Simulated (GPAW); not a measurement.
**Local fields in the sheet polarisability of CaCl2 (1T monolayer)**

Wanted: the sheet polarisability of CaCl2 (1T monolayer), with cost.

Method: PBE and many-body steps on it, plane waves, in GPAW 26.7.0.

## Step 1: Starting point

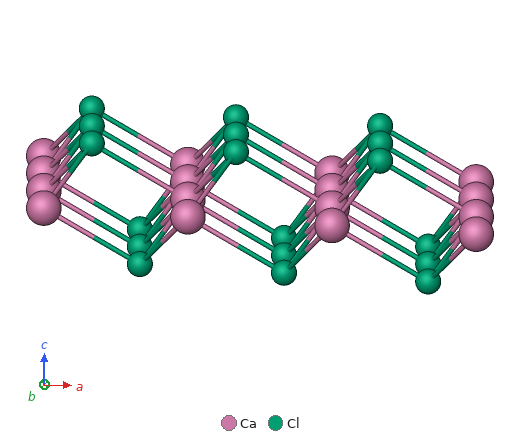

Start, viewed nearly edge on; calcium pink, chlorine teal. 3×3×1 cells are drawn. Some periodic images of atoms are drawn too.

The cell holds 3 atoms: 1 Ca and 2 Cl. Its edges and angles: a = 4.131 Å, b = 4.131 Å, c = 14.200 Å, α = 90.0°, β = 90.0°, γ = 120.0°. Vacuum lies along c.

Structure file:

```xyz
3
Lattice="4.1313 0.0000 0.0000 -2.0656 3.5778 0.0000 0.0000 0.0000 14.2000" Properties=species:S:1:pos:R:3
Ca    0.0000    0.0000    7.1000
Cl    0.0000    2.3852    8.4976
Cl    2.0656    1.1926    5.7024
```

The structure was relaxed with PBE. The runs that relaxed it are not among those shown.

## Step 2: Empty states on the mesh, 15×15×1 mesh, 279 bands

This step: GPAW 26.7.0; DFT, PBE, plane waves, PAW.

The sums over transitions need many empty states on a uniform mesh; this step solves for them.

Contents of run.py:

```python
import json
import numpy as np
from gpaw.mpi import world
from gpaw import GPAW

calc = GPAW('gs.gpw').fixed_density(kpts={'size': (15, 15, 1), 'gamma': True},
    nbands=325,
    convergence={'bands': 279},
    txt='nscf.txt')
calc.write('full.gpw', mode='all')
res = {}
kpts = calc.get_ibz_k_points()
res['kpts'] = kpts
res['eigenvalues'] = [calc.get_eigenvalues(kpt=k) for k in range(len(kpts))]
res['n_electrons'] = calc.get_number_of_electrons()

if world.rank == 0:
    with open('result.json', 'w') as f:
        json.dump(res, f, default=lambda x: x.tolist())
```

Run with:

```console
mpirun -n 8 gpaw python run.py
```

Numbers of over 12 decimals in the logs are rounded to 6 here.

What it wrote:

```text
Diagonalizing LCAO Hamiltonian
Converting LCAO to pw mode
convergence criteria:
- Maximum integral of absolute [eigenst]ate change: 4e-08 eV^2 / valence electron
maximum number of iterations: 100

SCF iterations
|iter     |     time |      energy | eigst |  dens |
|iter:   1|  |             | +4.53 |       |
|iter:   2|  |             | +3.34 |       |
|iter:   3|  |             | +2.21 |       |
[...]
|iter:  14|  |             | -6.70 |       |
|iter:  15|  |             | -7.17 |       |
|iter:  16|  |             | -7.44c|       |
SCF steps: 16
  __  _  _
 | _ |_)|_||  |
 |__||  | ||/\| - 26.7.0

Input parameters:
  mode=PW(ecut=450.000000),
  convergence={'bands': 279},
  gpts=array([21, 21, 70]),
  kpts=MonkhorstPack(size=(15, 15, 1), gamma=True),
  maxiter=100,
  nbands=325,
  occupations=Occupations(name='fermi-dirac', width=0.001, fixmagmom=False),
  parallel={},
  xc=XC(name='PBE')
# Writing to full.gpw (mode='all')
  [... matrices ...]

timing:  # [seconds]
  Total: 0.981  # ━━━━━━━━━━━━━━━━━━━━━━━━━━━━━━━━━━━━━━━━━━━━━━━━━━━━━━━━━━━
```

It took 5.4 min on 8 MPI ranks of Intel Xeon Platinum 8375C at 2.90GHz (Ice Lake), shared host; peak memory 2.3 GiB.

Numbers from this step:

```
gap                                                           : 5.807 eV
k of the valence top                                          : 0.2667, -0.1333, 0
k of the conduction bottom                                    : 0.4667, 0, 0
least direct gap                                              : 6.028 eV
k points computed                                             : 27
lowest point of the top converged band, above the valence top : 70.1157 eV
```

On this mesh the gap is 5.807 eV.

## Step 3: RPA response

The response function is computed on a frequency grid, with local fields up to the given cutoff.

This step: linear response, RPA, on PBE, plane waves, PAW.

Contents of run.py:

```python
import json
import numpy as np
from gpaw.mpi import world
from gpaw.response.df import DielectricFunction

df = DielectricFunction('full.gpw',
    ecut=50,
    nbands=279,
    eta=0.2,
    frequencies={'type': 'nonlinear', 'domega0': 0.05, 'omega2': 10.0},
    intraband=False,
    truncation='2D',
    txt='df.txt')
res = {'optical': {}, 'eels': []}
for d in 'x':
    y0, y = df.get_polarizability(direction=d, xc='RPA', filename=None)
    res['optical'][d] = [y0.real, y0.imag, y.real, y.imag]
res['w'] = df.get_frequencies()
for q_c in [[0.0666666667, 0, 0], [0.2, 0, 0], [0.4666666667, 0, 0], [0.8, 0, 0], [1.2, 0, 0]]:
    res['eels'].append(df.get_eels_spectrum(q_c=q_c, xc='RPA', filename=None))

if world.rank == 0:
    with open('result.json', 'w') as f:
        json.dump(res, f, default=lambda x: x.tolist())
```

Run with:

```console
mpirun -n 8 gpaw python run.py
```

What it wrote:

```text
Using integrator: PointIntegrator
NonLinearFrequencyDescriptor(from 0.000 to 110.087 eV, 397 points)
Nonperiodic BCs:  [False False  True]
Using integrator: PointIntegrator
NonLinearFrequencyDescriptor(from 0.000 to 110.087 eV, 397 points)
Nonperiodic BCs:  [False False  True]

Calculating chi0 body with:
    Ground state adapter containing:
    Number of spins: 1
    Number of kpoints: 225
    Number of irreducible kpoints: 27
    Number of completely occupied states: 12
    Number of partially occupied states: 12
    Occupied states memory: 5.652466 M / cpu

    Linear response parametrization:
    q_c: [0.0, 0.0, 0.0]
    Number of frequency points: 397
    Planewave cutoff: 50.0
    Number of bands: 279
    Number of planewaves: 191
    Broadening (eta): 0.2
    comm.size: 8
    kncomm.size: 8
    blockcomm.size: 1

    Memory estimate of potentially large arrays:
        chi0_wGG: 220.992386 M / cpu
Integrating chi0 body.

Symmetries of q_c:
    Direct symmetries (Uq -> q): 12
    Indirect symmetries (TUq -> q): 0
In total 12 allowed symmetries.

  [... matrices ...]
27 groups of equivalent kpoints. 88.0% reduction.

Integral kind: spectral function

Calculating chi0 optical extensions with:
    Ground state adapter containing:
    Number of spins: 1
    Number of kpoints: 225
    Number of irreducible kpoints: 27
    Number of completely occupied states: 12
    Number of partially occupied states: 12
    Occupied states memory: 5.652466 M / cpu

    Linear response parametrization:
    Number of frequency points: 397
    Planewave cutoff: 50.0
    Number of bands: 279
    Number of planewaves: 191
    Broadening (eta): 0.2
Integrating chi0 head and wings.

Symmetries of q_c:
    Direct symmetries (Uq -> q): 12
    Indirect symmetries (TUq -> q): 0
In total 12 allowed symmetries.

  [... matrices ...]
27 groups of equivalent kpoints. 88.0% reduction.

Integral kind: spectral function wings

Calculating chi0 body with:
    Ground state adapter containing:
    Number of spins: 1
    Number of kpoints: 225
    Number of irreducible kpoints: 27
    Number of completely occupied states: 12
    Number of partially occupied states: 12
    Occupied states memory: 5.652466 M / cpu

    Linear response parametrization:
    q_c: [0.0666666667, 0.0, 0.0]
    Number of frequency points: 397
    Planewave cutoff: 50.0
    Number of bands: 279
    Number of planewaves: 182
    Broadening (eta): 0.2
    comm.size: 8
    kncomm.size: 8
    blockcomm.size: 1

    Memory estimate of potentially large arrays:
        chi0_wGG: 200.656555 M / cpu
Integrating chi0 body.

Symmetries of q_c:
    Direct symmetries (Uq -> q): 2
    Indirect symmetries (TUq -> q): 0
In total 2 allowed symmetries.

  [... matrices ...]
120 groups of equivalent kpoints. 46.666667% reduction.

Integral kind: spectral function

[... 4 further calls ...]
```

Elapsed: 4.9 min, on 8 MPI ranks; peak memory 6.6 GiB; 39 min of CPU time.

Numbers from this step:

* static polarisability of the sheet (Å): 0.7497
* the same without local fields: 0.9688

The static value is 0.75.

The Im polarisability of the sheet has structure finer than the step of the table below, so its rows give means over 2 eV, whole bins alone (the curve runs from 0 to 39.8 eV). Peaks (eV: height): xx, no local fields 8.2: 2.51, 12.2: 1.27, 26.4: 0.788; xx, local fields 8.4: 2.02.

RPA, broadening 0.2 eV. Im polarisability of the sheet against photon energy; means over each step:

| photon energy (eV) | xx, no local fields (Å) | xx, local fields (Å) |
| --- | --- | --- |
| 2 | 0.0117 | 0.00849 |
| 4 | 0.0424 | 0.0300 |
| 6 | 0.838 | 0.551 |
| 8 | 2.01 | 1.59 |
| 10 | 1.09 | 0.836 |
| 12 | 1.07 | 0.603 |
| 14 | 0.720 | 0.512 |
| 16 | 0.555 | 0.342 |
| 18 | 0.355 | 0.410 |
| 20 | 0.162 | 0.346 |
| 22 | 0.0898 | 0.267 |
| 24 | 0.0950 | 0.173 |
| 26 | 0.565 | 0.169 |
| 28 | 0.248 | 0.230 |
| 30 | 0.0750 | 0.200 |
| 32 | 0.0485 | 0.112 |
| 34 | 0.0264 | 0.103 |
| 36 | 0.0173 | 0.103 |
| 38 | 0.0136 | 0.0804 |

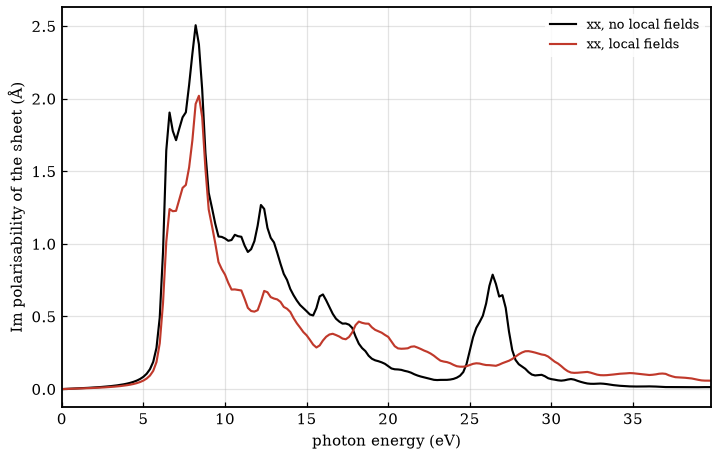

Im polarisability of the sheet against photon energy.

## Step 4: RPA response, local-field cutoff (15×15×1 mesh, 279 bands, screening to 15 eV, broadening 0.2 eV)

run.py: that of step 3 with these lines changed.

```diff
@@ -6,3 +6,3 @@
 df = DielectricFunction('full.gpw',
-    ecut=50,
+    ecut=15,
     nbands=279,
@@ -18,3 +18,3 @@
 res['w'] = df.get_frequencies()
-for q_c in [[0.0666666667, 0, 0], [0.2, 0, 0], [0.4666666667, 0, 0], [0.8, 0, 0], [1.2, 0, 0]]:
+for q_c in [[0.4666666667, 0, 0]]:
     res['eels'].append(df.get_eels_spectrum(q_c=q_c, xc='RPA', filename=None))
```

Run with:

```console
mpirun -n 8 gpaw python run.py
```

What it wrote:

```text
Using integrator: PointIntegrator
NonLinearFrequencyDescriptor(from 0.000 to 110.087 eV, 397 points)
Nonperiodic BCs:  [False False  True]
Using integrator: PointIntegrator
NonLinearFrequencyDescriptor(from 0.000 to 110.087 eV, 397 points)
Nonperiodic BCs:  [False False  True]

Calculating chi0 body with:
    Ground state adapter containing:
    Number of spins: 1
    Number of kpoints: 225
    Number of irreducible kpoints: 27
    Number of completely occupied states: 12
    Number of partially occupied states: 12
    Occupied states memory: 5.652466 M / cpu

    Linear response parametrization:
    q_c: [0.0, 0.0, 0.0]
    Number of frequency points: 397
    Planewave cutoff: 15.0
    Number of bands: 279
    Number of planewaves: 39
    Broadening (eta): 0.2
    comm.size: 8
    kncomm.size: 8
    blockcomm.size: 1

    Memory estimate of potentially large arrays:
        chi0_wGG: 9.213821 M / cpu
Integrating chi0 body.

Symmetries of q_c:
    Direct symmetries (Uq -> q): 12
    Indirect symmetries (TUq -> q): 0
In total 12 allowed symmetries.

  [... matrices ...]
27 groups of equivalent kpoints. 88.0% reduction.

Integral kind: spectral function

Calculating chi0 optical extensions with:
    Ground state adapter containing:
    Number of spins: 1
    Number of kpoints: 225
    Number of irreducible kpoints: 27
    Number of completely occupied states: 12
    Number of partially occupied states: 12
    Occupied states memory: 5.652466 M / cpu

    Linear response parametrization:
    Number of frequency points: 397
    Planewave cutoff: 15.0
    Number of bands: 279
    Number of planewaves: 39
    Broadening (eta): 0.2
Integrating chi0 head and wings.

Symmetries of q_c:
    Direct symmetries (Uq -> q): 12
    Indirect symmetries (TUq -> q): 0
In total 12 allowed symmetries.

  [... matrices ...]
27 groups of equivalent kpoints. 88.0% reduction.

Integral kind: spectral function wings

Calculating chi0 body with:
    Ground state adapter containing:
    Number of spins: 1
    Number of kpoints: 225
    Number of irreducible kpoints: 27
    Number of completely occupied states: 12
    Number of partially occupied states: 12
    Occupied states memory: 5.652466 M / cpu

    Linear response parametrization:
    q_c: [0.4666666667, 0.0, 0.0]
    Number of frequency points: 397
    Planewave cutoff: 15.0
    Number of bands: 279
    Number of planewaves: 26
    Broadening (eta): 0.2
    comm.size: 8
    kncomm.size: 8
    blockcomm.size: 1

    Memory estimate of potentially large arrays:
        chi0_wGG: 4.095032 M / cpu
Integrating chi0 body.

Symmetries of q_c:
    Direct symmetries (Uq -> q): 2
    Indirect symmetries (TUq -> q): 0
In total 2 allowed symmetries.

  [... matrices ...]
120 groups of equivalent kpoints. 46.666667% reduction.

Integral kind: spectral function
```

Run time: 90 s. Hardware: 8 MPI ranks; peak memory 3.4 GiB; 12 min of CPU time.

This step gave:

```yaml
static_polarisability_of_the_sheet_a: 0.8104
the_same_without_local_fields: 0.9688
```

The static value is 0.81.

## Step 5: RPA response, fewer bands (15×15×1 mesh, 17 bands, screening to 50 eV, broadening 0.2 eV)

run.py: that of step 4 with these lines changed.

```diff
@@ -6,4 +6,4 @@
 df = DielectricFunction('full.gpw',
-    ecut=15,
-    nbands=279,
+    ecut=50,
+    nbands=17,
     eta=0.2,
@@ -18,3 +18,3 @@
 res['w'] = df.get_frequencies()
-for q_c in [[0.4666666667, 0, 0]]:
+for q_c in []:
     res['eels'].append(df.get_eels_spectrum(q_c=q_c, xc='RPA', filename=None))
```

Run with:

```console
mpirun -n 8 gpaw python run.py
```

What it wrote:

```text
Using integrator: PointIntegrator
NonLinearFrequencyDescriptor(from 0.000 to 46.573 eV, 319 points)
Nonperiodic BCs:  [False False  True]
Using integrator: PointIntegrator
NonLinearFrequencyDescriptor(from 0.000 to 46.573 eV, 319 points)
Nonperiodic BCs:  [False False  True]

Calculating chi0 body with:
    Ground state adapter containing:
    Number of spins: 1
    Number of kpoints: 225
    Number of irreducible kpoints: 27
    Number of completely occupied states: 12
    Number of partially occupied states: 12
    Occupied states memory: 5.652466 M / cpu

    Linear response parametrization:
    q_c: [0.0, 0.0, 0.0]
    Number of frequency points: 319
    Planewave cutoff: 50.0
    Number of bands: 17
    Number of planewaves: 191
    Broadening (eta): 0.2
    comm.size: 8
    kncomm.size: 8
    blockcomm.size: 1

    Memory estimate of potentially large arrays:
        chi0_wGG: 177.573227 M / cpu
Integrating chi0 body.

Symmetries of q_c:
    Direct symmetries (Uq -> q): 12
    Indirect symmetries (TUq -> q): 0
In total 12 allowed symmetries.

  [... matrices ...]
27 groups of equivalent kpoints. 88.0% reduction.

Integral kind: spectral function

Calculating chi0 optical extensions with:
    Ground state adapter containing:
    Number of spins: 1
    Number of kpoints: 225
    Number of irreducible kpoints: 27
    Number of completely occupied states: 12
    Number of partially occupied states: 12
    Occupied states memory: 5.652466 M / cpu

    Linear response parametrization:
    Number of frequency points: 319
    Planewave cutoff: 50.0
    Number of bands: 17
    Number of planewaves: 191
    Broadening (eta): 0.2
Integrating chi0 head and wings.

Symmetries of q_c:
    Direct symmetries (Uq -> q): 12
    Indirect symmetries (TUq -> q): 0
In total 12 allowed symmetries.

  [... matrices ...]
27 groups of equivalent kpoints. 88.0% reduction.

Integral kind: spectral function wings
```

The job ended after 15 s (8 MPI ranks; peak memory 4.8 GiB; 1.9 min of CPU time).

Numbers from this step:

| Quantity | Value |
| --- | --- |
| static polarisability of the sheet (Å) | 0.4850 |
| the same without local fields | 0.5176 |

## Step 6: RPA response, scissors (15×15×1 mesh, 279 bands, screening to 50 eV, broadening 0.2 eV)

run.py: that of step 5 with these lines changed.

```diff
@@ -7,3 +7,3 @@
     ecut=50,
-    nbands=17,
+    nbands=279,
     eta=0.2,
@@ -12,2 +12,3 @@
     truncation='2D',
+    eshift=1.0,
     txt='df.txt')
```

Run with:

```console
mpirun -n 8 gpaw python run.py
```

What it wrote:

```text
Using integrator: PointIntegrator
NonLinearFrequencyDescriptor(from 0.000 to 110.087 eV, 397 points)
Nonperiodic BCs:  [False False  True]
Using integrator: PointIntegrator
NonLinearFrequencyDescriptor(from 0.000 to 110.087 eV, 397 points)
Nonperiodic BCs:  [False False  True]

Calculating chi0 body with:
    Ground state adapter containing:
    Number of spins: 1
    Number of kpoints: 225
    Number of irreducible kpoints: 27
    Number of completely occupied states: 12
    Number of partially occupied states: 12
    Occupied states memory: 5.652466 M / cpu

[...]
Ground state adapter containing:
    Number of spins: 1
    Number of kpoints: 225
    Number of irreducible kpoints: 27
    Number of completely occupied states: 12
    Number of partially occupied states: 12
    Occupied states memory: 5.652466 M / cpu

    Linear response parametrization:
    Number of frequency points: 397
    Planewave cutoff: 50.0
    Number of bands: 279
    Number of planewaves: 191
    Broadening (eta): 0.2
Integrating chi0 head and wings.

Symmetries of q_c:
    Direct symmetries (Uq -> q): 12
    Indirect symmetries (TUq -> q): 0
In total 12 allowed symmetries.

  [... matrices ...]
27 groups of equivalent kpoints. 88.0% reduction.

Integral kind: spectral function wings
```

Wall time 44 s (8 MPI ranks); peak memory 6.6 GiB; 5.7 min of CPU time.

This step gave:

| Quantity | Value |
| --- | --- |
| static polarisability of the sheet (Å) | 0.6849 |
| the same without local fields | 0.8760 |

The static value is 0.68.

The Im polarisability of the sheet has structure finer than the step of the table below, so its rows give means over 2.5 eV, whole bins alone (the curve runs from 0 to 39.8 eV). Peaks (eV: height): xx, no local fields 9.20: 2.51, 13.20: 1.27, 27.40: 0.778; xx, local fields 9.40: 2.03.

RPA, broadening 0.2 eV. Im polarisability of the sheet against photon energy; means over each step:

| photon energy (eV) | xx, no local fields (Å) | xx, local fields (Å) |
| --- | --- | --- |
| 2.5 | 0.0107 | 0.00783 |
| 5.0 | 0.0471 | 0.0333 |
| 7.5 | 1.22 | 0.845 |
| 10.0 | 1.61 | 1.33 |
| 12.5 | 1.07 | 0.629 |
| 15.0 | 0.732 | 0.512 |
| 17.5 | 0.526 | 0.349 |
| 20.0 | 0.239 | 0.417 |
| 22.5 | 0.106 | 0.282 |
| 25.0 | 0.115 | 0.182 |
| 27.5 | 0.545 | 0.181 |
| 30.0 | 0.113 | 0.242 |
| 32.5 | 0.0534 | 0.128 |
| 35.0 | 0.0268 | 0.103 |
| 37.5 | 0.0162 | 0.0993 |

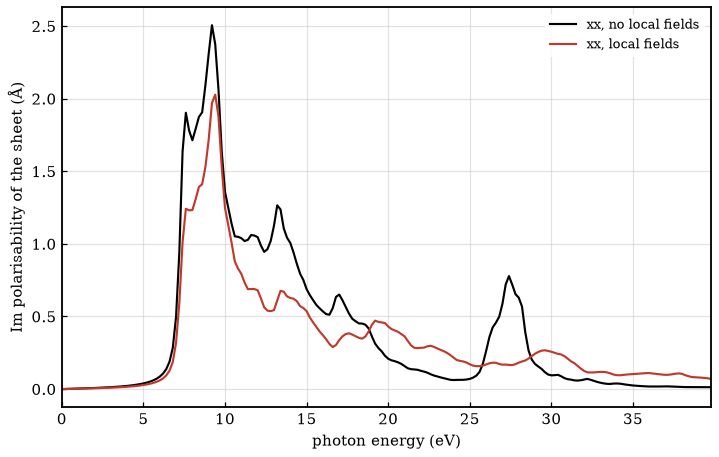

Im polarisability of the sheet, plotted against photon energy.

## Step 7: RPA response, more bands than the file holds (15×15×1 mesh, 837 bands, screening to 30 eV, broadening 0.2 eV)

run.py: that of step 6 with these lines changed.

```diff
@@ -6,4 +6,4 @@
 df = DielectricFunction('full.gpw',
-    ecut=50,
-    nbands=279,
+    ecut=30,
+    nbands=837,
     eta=0.2,
@@ -12,3 +12,2 @@
     truncation='2D',
-    eshift=1.0,
     txt='df.txt')
```

Run with:

```console
mpirun -n 8 gpaw python run.py
```

What it wrote:

```text

--- the script ended with ---
AssertionError: (837, 325)
```

Run time: 14 s. Hardware: 8 MPI ranks; peak memory 1.4 GiB.

The run stopped with an error after 14 s.

The fault put into this input: more bands than the file holds.

## Step 8: The runs together

Times are wall times on 8 MPI ranks of Intel Xeon Platinum 8375C at 2.90GHz (Ice Lake), shared host, good to a factor of about two.

The polarisability of a sheet is α = (ε − 1) L / 4π, with L the height of the cell, and does not depend on L.

| run | static polarisability (Å) | without local fields | time |
| --- | --- | --- | --- |
| RPA response | 0.75 | 0.97 | 4.9 min |
| RPA response, local-field cutoff (15×15×1 mesh, 279 bands, screening to 15 eV, broadening 0.2 eV) | 0.81 | 0.97 | 90 s |
| RPA response, fewer bands (15×15×1 mesh, 17 bands, screening to 50 eV, broadening 0.2 eV) | 0.48 | 0.52 | 15 s |
| RPA response, scissors (15×15×1 mesh, 279 bands, screening to 50 eV, broadening 0.2 eV) | 0.68 | 0.88 | 44 s |

## Step 9: Outcome

- RPA response: static polarisability (Å) 0.75
- RPA response, local-field cutoff (15×15×1 mesh, 279 bands, screening to 15 eV, broadening 0.2 eV): static polarisability (Å) 0.81
- RPA response, fewer bands (15×15×1 mesh, 17 bands, screening to 50 eV, broadening 0.2 eV): static polarisability (Å) 0.48
- RPA response, scissors (15×15×1 mesh, 279 bands, screening to 50 eV, broadening 0.2 eV): static polarisability (Å) 0.68

In words: In the optical limit the electronic static polarisability (Å) is 0.75, against 0.97 without local fields. RPA response, local-field cutoff (15×15×1 mesh, 279 bands, screening to 15 eV, broadening 0.2 eV): static polarisability (Å) = 0.81. RPA response, fewer bands (15×15×1 mesh, 17 bands, screening to 50 eV, broadening 0.2 eV): static polarisability (Å) = 0.48. RPA response, scissors (15×15×1 mesh, 279 bands, screening to 50 eV, broadening 0.2 eV): static polarisability (Å) = 0.68. ε(0) converges slowly with a Γ-centred mesh, and this one is not shown settled. Unless a shift is named, the levels are those of the density functional, and only a kernel with a long-range part can bind an exciton.

[Paths, hosts, dates, memory and timing lines, banners, echoed tables and standing remarks are left out of the program output.]

[Logs are printed without paths, hosts, clocks, repeated set-up lines and the standing remarks that a program may print on its own settings, such as how far it seeks lower states.]

[Runs of the session that timed out or met a known fault of the program may be left out.]

[Hosts, paths, dates, database ids (printed as entryN), source tags and the programs' standing remarks are cut or masked in the printed files.]
